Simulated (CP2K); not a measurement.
**CH3F3Si (methyltrifluorosilane): GFN1-xTB**

What is the vertical ionisation energy of CH3F3Si (methyltrifluorosilane) at GFN1-xTB? 

The calculation is run with CP2K 2026.2.

4 further runs of the same task are left out: 1 that didn't finish, 3 set aside as unsound or not needed.

## 1. The structure to begin with

CH3F3Si has 8 atoms, charge 0, and is taken as a singlet. SMILES: `C[Si](F)(F)F`. The shape is that of a PBE0-D4/def2-TZVP optimisation.

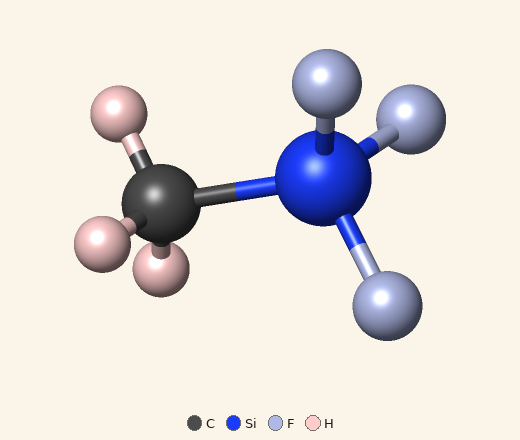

The structure, seen from a chosen angle (carbon dark grey, silicon blue, fluorine light blue, hydrogen pink).

## 2. A single-point energy at GFN1-xTB

The input, run.inp:

```
&GLOBAL
  PROJECT_NAME run
  RUN_TYPE ENERGY
  PRINT_LEVEL MEDIUM
&END GLOBAL
&FORCE_EVAL
  METHOD QS
  &DFT
    &QS
      METHOD XTB
      EPS_DEFAULT 1.0E-10
      &XTB
        GFN_TYPE 1
        CHECK_ATOMIC_CHARGES F
      &END XTB
    &END QS
    &POISSON
      PERIODIC NONE
      POISSON_SOLVER ANALYTIC
    &END POISSON
    &SCF
      SCF_GUESS ATOMIC
      EPS_SCF 1.0E-07
      MAX_SCF 40
      &OT
        MINIMIZER DIIS
        PRECONDITIONER FULL_ALL
      &END OT
      &OUTER_SCF
        EPS_SCF 1.0E-07
        MAX_SCF 8
      &END OUTER_SCF
    &END SCF
    &PRINT
      &MOMENTS
        PERIODIC F
        REFERENCE COM
        MAX_MOMENT 1
      &END MOMENTS
      &MO_CUBES
        NLUMO 3
        NHOMO -1
        WRITE_CUBE F
      &END MO_CUBES
      &HIRSHFELD OFF
      &END HIRSHFELD
    &END PRINT
  &END DFT
  &SUBSYS
    &CELL
      ABC 11.6 10.9 11.5
      PERIODIC NONE
    &END CELL
    &COORD
      C      4.842900     5.051900     6.470150
      Si     6.351000     5.376100     5.489750
      F      7.621600     4.687400     6.125350
      F      6.217600     4.831600     4.013750
      F      6.662200     6.920600     5.388350
      H      4.646000     3.979400     6.525650
      H      4.957900     5.434500     7.486250
      H      3.978400     5.538300     6.014050
    &END COORD
  &END SUBSYS
&END FORCE_EVAL
```

Command:

```
$ OMP_NUM_THREADS=1 cp2k.psmp run.inp > run.out
```

Standard output:

```text
CP2K| version string:                                       CP2K version 2026.2
 CP2K| Input file name                                                   run.inp

 GLOBAL| Basis set file name                                           BASIS_SET
 GLOBAL| Potential file name                                           POTENTIAL
 GLOBAL| Coordinate file name                                      __STD_INPUT__
 GLOBAL| Method name                                                        CP2K
 GLOBAL| Project name                                                        run
 GLOBAL| Run type                                                         ENERGY
 GLOBAL| FFT library                                                       FFTW3
 GLOBAL| Diagonalization library                                       ScaLAPACK
 GLOBAL| Global print level                                               MEDIUM
 GLOBAL| Total number of message passing processes                             1
 GLOBAL| Number of threads for this process                                    1
 GLOBAL| CPU model name                                                  UNKNOWN

 CELL| Volume [angstrom^3]:                                          1454.060000
 CELL| Vector a [angstrom]:      11.600     0.000     0.000   |a| =    11.600000
 CELL| Vector b [angstrom]:       0.000    10.900     0.000   |b| =    10.900000
 CELL| Vector c [angstrom]:       0.000     0.000    11.500   |c| =    11.500000
 CELL| Angle (b,c), alpha [degree]:                                    90.000000
 CELL| Angle (a,c), beta  [degree]:                                    90.000000
 CELL| Angle (a,b), gamma [degree]:                                    90.000000
 CELL| Numerically orthorhombic:                                             YES
 CELL| Periodicity                                                          NONE

 GENERATE|  Preliminary Number of Bonds generated:                             0
 GENERATE|  Achieved consistency in connectivity generation.

 xTB| Parameter file                                             xTB1_parameters
 xTB| Basis expansion STO-NG                                                   6
 xTB| Basis expansion STO-NG for Hydrogen                                      4
 xTB| Repulsive pair potential accuracy                               0.1000E-09
 xTB| Repulsive enhancement factor                                      0.000000
 xTB| Halogen interaction potential                                            T
 xTB| Halogen interaction potential cutoff radius                         20.000
 xTB| Nonbonded interactions                                                   F
 xTB| vdW potential type:                                              DFTD3(BJ)
 xTB| D3 Dispersion: Parameter                                         dftd3.dat
 xTB| Huckel constants ks kp kd                        1.850     2.250     2.000
 xTB| Huckel constants ksp k2sh                                  2.080     2.850
 xTB| Mataga-Nishimoto exponent                                            2.000
 xTB| Repulsion potential exponent                                         1.500
 xTB| Coordination number scaling kcn(s) kcn(p) kc     0.006    -0.003    -0.005
 xTB| Electronegativity scaling                                           -0.007
 xTB| Halogen potential scaling kxr kx2                          1.300     0.440
 xTB| SCC mixer:                                                       AUTO
 xTB| tblite accuracy:                                                 1.000E+00
 xTB| tblite SCC mixer damping:                                            0.400
 xTB| tblite SCC mixer iterations:                                           250
 xTB| tblite SCC mixer memory:                                               250
 xTB| tblite SCC mixer solver:                                         GVD
 xTB| tblite SCC mixer omega0:                                         1.000E-02
 xTB| tblite SCC mixer min weight:                                     1.000E+00
 xTB| tblite SCC mixer max weight:                                     1.000E+05
 xTB| tblite SCC mixer weight factor:                                  1.000E-02

 vdW POTENTIAL|                                                   Pair Potential
 vdW POTENTIAL|          DFT-D3 (Version 3.1)
 vdW POTENTIAL|          Potential Form: S. Grimme et al, JCP 132: 154104 (2010)
 vdW POTENTIAL|          BJ Damping: S. Grimme et al, JCC 32: 1456 (2011)
 vdW POTENTIAL|          Cutoff Radius [Bohr]:                             15.00
 vdW POTENTIAL|          s6 Scaling Factor:                               1.0000
 vdW POTENTIAL|          a1 Damping Factor:                               0.6300
 vdW POTENTIAL|          s8 Scaling Factor:                               2.4000
 vdW POTENTIAL|          a2 Damping Factor:                               5.0000
 vdW POTENTIAL|          Cutoff for CN calculation:                   0.1000E-05

 ATOMIC KIND INFORMATION

  1. Atomic kind: C                                     Number of atoms:       1

     Orbital Basis Set                                             Carbon_STO-6G

       Number of orbital shell sets:                                           2
       Number of orbital shells:                                               2
       Number of primitive Cartesian functions:                               12
       Number of Cartesian basis functions:                                    4
       Number of spherical basis functions:                                    4
       Norm type:                                                              2

[... 103 lines left out ...]
 POISSON| Solver                                                        ANALYTIC
 POISSON| Periodicity                                                       NONE

 Extrapolation method: initial_guess

 Number of electrons:                                                         32
 Number of occupied orbitals:                                                 16
 Number of molecular orbitals:                                                16

 Number of orbital functions:                                                 31
 Number of independent orbital functions:                                     31

 SCF WAVEFUNCTION OPTIMIZATION

  ----------------------------------- OT ---------------------------------------
  Minimizer      : DIIS                : direct inversion
                                         in the iterative subspace
                                         using   7 DIIS vectors
                                         safer DIIS on
  Preconditioner : FULL_ALL            : diagonalization, state selective
  Precond_solver : DEFAULT
  stepsize       :    0.15000000                  energy_gap     :    0.08000000
  eps_taylor     :   0.10000E-15                  max_taylor     :             4
  ----------------------------------- OT ---------------------------------------

  Step     Update method      Time    Convergence         Total energy    Change
  ------------------------------------------------------------------------------
     1 OT DIIS     0.15E+00    0.0     0.16158378       -21.0439825922 -2.10E+01
     2 OT SD       0.15E+00    0.0     0.50865245       -21.4191206785 -3.75E-01
     3 OT DIIS     0.15E+00    0.0     4.52890478       -46.6507431019 -2.52E+01
[... 29 lines of this table left out ...]
    33 OT DIIS     0.15E+00    0.0     0.00000005       -21.2363112602 -1.14E-13

  *** SCF run converged in    33 steps ***

  Core Hamiltonian energy:                                    -21.37793313503346
  Repulsive potential energy:                                   0.10904079827407
  Electronic energy:                                            0.02414248898486
  DFTB3 3rd order energy:                                       0.01035708813768
  Dispersion energy:                                           -0.00191850052874
  Correction for halogen bonding:                               0.00000000000000

  Total energy:                                               -21.23631126016559

  outer SCF iter =    1 RMS gradient =   0.54E-07 energy =        -21.2363112602
  outer SCF loop converged in   1 iterations or   33 steps

 MULLIKEN POPULATION ANALYSIS

  # Atom   Element   Kind        Atomic population                    Net charge
       1     C          1                 4.134238                     -0.134238
       2     Si         2                 3.375899                      0.624101
       3     F          3                 7.219683                     -0.219683
[... 4 lines of this table left out ...]
       8     H          4                 0.943595                      0.056405
 # Total charge                          32.000000                     -0.000000

 TB_DIPOLE| Dipole type                                             non-periodic
 TB_DIPOLE| Ref. Point [Bohr]      12.07507288      10.17511575      10.32632245
 TB_DIPOLE| Moment [a.u.]          -0.80179039      -0.17227318       0.52140674
 TB_DIPOLE| Moment [Debye]         -2.03794771      -0.43787470       1.32528360
 TB_DIPOLE| Derivative [a.u.]       0.00000000       0.00000000       0.00000000

 -------------------------------------------------------------------------------
 ----                             MULTIGRID INFO                            ----
 -------------------------------------------------------------------------------
 total grid count     :          3422              cutoff [a.u.]            1.00

 PW_GRID| Information for grid number                                          2
 PW_GRID| Cutoff [a.u.]                                                      1.0
 PW_GRID| spherical cutoff:                                                   NO
 PW_GRID|   Bounds   1             -4       4                Points:           9
 PW_GRID|   Bounds   2             -4       4                Points:           9
 PW_GRID|   Bounds   3             -4       4                Points:           9
 PW_GRID| Volume element (a.u.^3)   13.46         Volume (a.u.^3)      9812.4834
 PW_GRID| Grid span                                                    FULLSPACE

 POISSON| Solver                                                        ANALYTIC
 POISSON| Periodicity                                                       NONE

  Eigenvalues of the occupied subspace spin            1
 ---------------------------------------------
      -0.84163213     -0.84162108     -0.84143794     -0.63810099
      -0.59027070     -0.56557081     -0.56556494     -0.56140216
      -0.55167879     -0.55167029     -0.53069494     -0.53068950
      -0.52801378     -0.52145816     -0.52144693     -0.47500007
 Fermi Energy [eV] :  -12.925409

 ENERGY| Total FORCE_EVAL ( QS ) energy [hartree]            -21.236311260165589

 MEMORY| Estimated peak process memory [MiB]                                 153

 -------------------------------------------------------------------------------
 ----                             MULTIGRID INFO                            ----
 -------------------------------------------------------------------------------
 total grid count     :          8647              cutoff [a.u.]            1.00

 -------------------------------------------------------------------------------
 -                                                                             -
 -                                T I M I N G                                  -
 -                                                                             -
 -------------------------------------------------------------------------------
 SUBROUTINE                       CALLS  ASD         SELF TIME        TOTAL TIME
                                MAXIMUM       AVERAGE  MAXIMUM  AVERAGE  MAXIMUM
 CP2K                                 1  1.0    0.006    0.006    0.420    0.420
 qs_energies                          1  2.0    0.000    0.000    0.335    0.335
 scf_env_do_scf                       1  3.0    0.000    0.000    0.326    0.326
 scf_env_do_scf_inner_loop           33  4.0    0.003    0.003    0.319    0.319
 qs_scf_new_mos                      33  5.0    0.000    0.000    0.297    0.297
 qs_scf_loop_do_ot                   33  6.0    0.000    0.000    0.297    0.297
 ot_scf_mini                         33  7.0    0.000    0.000    0.285    0.285
 dbcsr_multiply_generic             887 10.3    0.016    0.016    0.259    0.259
 ot_mini                             33  8.0    0.000    0.000    0.200    0.200
 qs_ot_get_derivative                33  9.0    0.000    0.000    0.162    0.162
 make_m2s                          1774 11.3    0.007    0.007    0.104    0.104
 qs_ot_get_derivative_taylor         18 10.0    0.001    0.001    0.087    0.087
 multiply_cannon                    887 11.3    0.047    0.047    0.077    0.077
 qs_init_subsys                       1  2.0    0.002    0.002    0.077    0.077
 qs_dispersion_pairpot_init           1  3.0    0.069    0.069    0.069    0.069
 -------------------------------------------------------------------------------

 -------------------------------------------------------------------------------
```

It took 0.69 s on 1 thread of Arm Neoverse V1, shared host; peak memory 0.15 GiB.

(Continued in part 2 of 2.)
